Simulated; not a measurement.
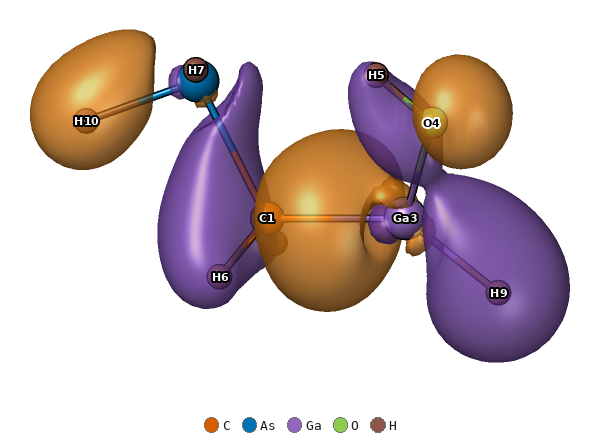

CH6AsGaO. The HOMO−1 at ±0.1 Å⁻³ᐟ² (orange and purple are the two phases), seen at an oblique angle.

Geometry: B3LYP-D3(BJ)/def2-SVP.

These are results of an electronic-structure code, isolated molecule in a Gaussian basis; Kohn-Sham density functional theory, functional PBE0, not measurements.

```xyz
10

C    -0.6406    0.8837   -0.8979
As    0.9174    2.0917   -0.6028
Ga   -0.8327   -0.5262    0.4829
O    -0.1591   -0.2109    2.1180
H     0.2801    0.6423    2.2297
H    -1.5812    1.4570   -0.9270
H     0.4537    2.6048    0.7675
H    -0.5167    0.4089   -1.8840
H    -1.5253   -1.9216    0.3669
H     0.3354    3.3262   -1.3020
```

**Where does this orbital lie, and at what energy?**

Its weight (Hirshfeld) is mainly on C1 (about 30 %), Ga3 (about 20 %), H9 (about 15 %), O4 (about 10 %) and As2 (about 10 %). Its energy is −8.11 eV.

The run behind this (10 atoms in its input) took 22 s of wall time on 2 threads of Intel Xeon at 2.5 GHz (Skylake/Cascade Lake). The host was shared, and the program was a development build.
